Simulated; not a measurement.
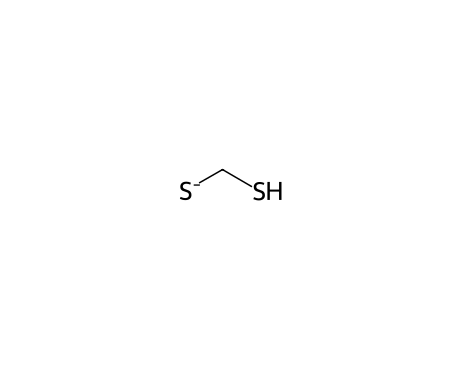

The picture comes from a calculation with the program.

A structural formula. Charge −1, singlet.

Transcribe the drawing into SMILES.

Answer. [S-]CS

What is the molecular formula?

Answer. CH3S2, charge -1.

An optimisation with PBE0-D4/def2-TZVPD gave a structure of which point group?

Answer. C1.

Run time: a run of the PBE0-D4/def2-TZVPD relaxation behind this (6 atoms in its input) took 13 s of wall time on 2 threads of AMD EPYC 9B14. The host was shared, so the time is rough. The program was a development build.
